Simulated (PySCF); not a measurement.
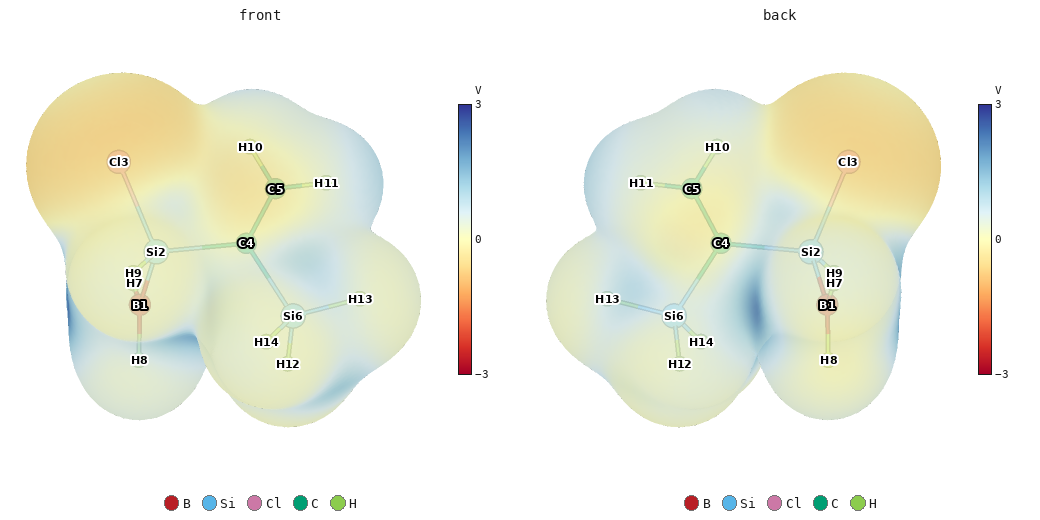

*C2H8BClSi2. The electrostatic potential painted on the density surface at 0.002 e/bohr³, seen from the front and from behind; red is negative and blue positive.*

Geometry: GFN2-xTB.

Level of theory: PySCF, PBE0/def2-SVPD, SCF density, gas phase.

```xyz
14

B     2.3875   -0.0966   -0.4184
Si    0.8109    1.0373   -0.5822
Cl    1.0521    2.8949    0.2580
C    -0.6372    0.1786    0.3205
C    -1.1003    0.6483    1.4748
Si   -1.3525   -1.3930   -0.4482
H     3.1459    0.0054    0.4656
H     2.5792   -0.9572   -1.1853
H     0.2873    1.3601   -1.9233
H    -0.6980    1.5341    1.9442
H    -1.9142    0.1763    2.0064
H    -0.3074   -2.4236   -0.4269
H    -2.5117   -1.8378    0.3268
H    -1.7422   -1.1273   -1.8342
```

> Where is the surface potential most negative and most positive?

The most negative region (about −0.7 V) lies over Cl3, the most positive (about +2.1 V) over B1.

> What dipole moment does the calculation give?

Its dipole moment is 1.49 D.

The TDDFT PBE0/def2-SVPD run behind this (14 atoms in its input) took 39 s (wall time) on one thread of Arm Neoverse V1, with a peak memory of 0.74 GiB. The host was shared with other jobs, which can slow a run.
